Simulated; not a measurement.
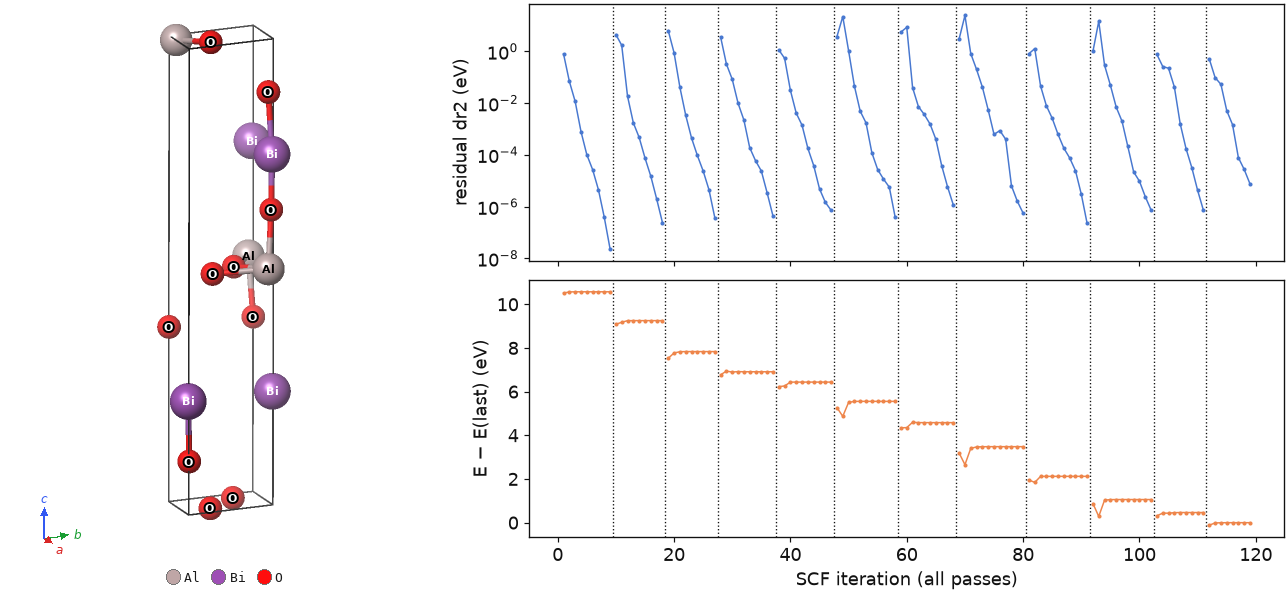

Beside the plot: the structure.

The plot shows the SCF iterations of a calculation: density residual dr2, Harris–Foulkes energy less its last value. Each stretch between dotted lines is the SCF of one geometry step of a relaxation. The starting density is a sum of atomic densities corrected by a trained network.

Program: an electronic-structure code.

```
crystal:
  lattice:
    - [3.6571424811, 0.0177624445, 0.0102812818]
    - [-1.8131885124, 3.1413376258, 0.0192861872]
    - [0.0441215261, 0.1210430077, 15.4766532014]
  atoms:
    - { symbol: Al, position: [0.032973175, 0.0761497198, -0.0102495117] }
    - { symbol: Al, position: [0.9953830473, -0.0547969995, 0.5068525799] }
    - { symbol: Bi, position: [0.9731880029, -0.0010880456, 0.2428530037] }
    - { symbol: Bi, position: [0.0009064402, -0.0153786156, 0.7525649334] }
    - { symbol: O, position: [0.0441489864, -0.0077623468, 0.3762068315] }
    - { symbol: O, position: [-0.0321892078, -0.051337872, 0.8858837694] }
    - { symbol: O, position: [0.9427092017, 0.0187168408, 0.1126944004] }
    - { symbol: O, position: [0.9831513196, 0.9806844437, 0.6331389523] }
    - { symbol: O, position: [0.3413969259, 0.6812269549, 0.0028153512] }
    - { symbol: O, position: [0.3565501628, 0.6852672209, 0.499245749] }
    - { symbol: O, position: [0.6983866157, 0.3286527233, -0.0016207025] }
    - { symbol: O, position: [0.6633953304, 0.3596659761, 0.4996146433] }
basis:
  ecutwfc: 420
kpoints:
  mp_grid: { grid: [6, 6, 2] }
hamiltonian:
  xc: pbe
scf:
  occupations: { method: gaussian, width: 0.2 }
  lower_state_search: "off"
output:
  forces: true
  stress: true
  eigenvalues: true
relax:
  adjacent_minimum: "off"
  f_tol: 0.025
  max_steps: 60
  cell: { stress_tol: 0.25 }
```

Run as:
```bash
dft run input.yaml --threads 1 --pin off --max-ram 2560MiB --backend cpu --events-out ev --progress --plain --runs-dir out
```

**Was self-consistency reached?**

It did not finish: the time limit cut it off after 119 iterations in all. There are 12 passes, of 9, 9, 9, 10, 10, 11, 10, 12, 11, 11, 9 and 8 iterations. In pass 12, the residual is still falling at the last step (down to 8 × 10⁻⁶).

The PBE cell relaxation behind this (12 atoms in its input) was stopped at its time limit after 9.3 min of wall time on one thread of Arm Neoverse V1, with a peak memory of 0.66 GiB. The host was shared, and the program was a development build.
